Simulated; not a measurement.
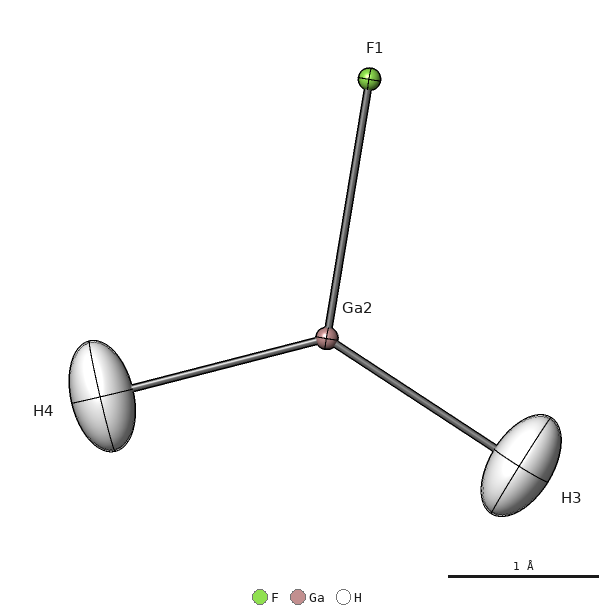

Displacement ellipsoids at the 50 % level, enlarged 1.5 times, from the internal vibrations of the free molecule (harmonic, no overall translation or rotation; no half-axis is drawn under 0.075 Å). Vibrations computed with RKS PBE0-D4/def2-TZVP. Temperature: 200 K.

### Which atom has the largest mean-square displacement?

H3, H4, with U_eq = 0.0157 Å².

### Does H3 move more along its bond or across it?

Across it: the root-mean-square amplitude is 0.090 Å along the bond and up to 0.162 Å across, since bending and torsion are softer than stretching.

List U_eq and the three principal root-mean-square amplitudes for each kind of atom.

```csv
atom,U_eq (Å²),rms amplitudes (Å)
F1,0.00040,"0.004, 0.011, 0.033"
Ga2,0.00004,"0.004, 0.005, 0.009"
"H3, H4",0.0157,"0.090, 0.112, 0.162"
```

Run time: the PBE0-D4/def2-TZVP vibrational analysis behind this (4 atoms in its input) took 27 s on 2 threads (processor not recorded). The program was a development build.
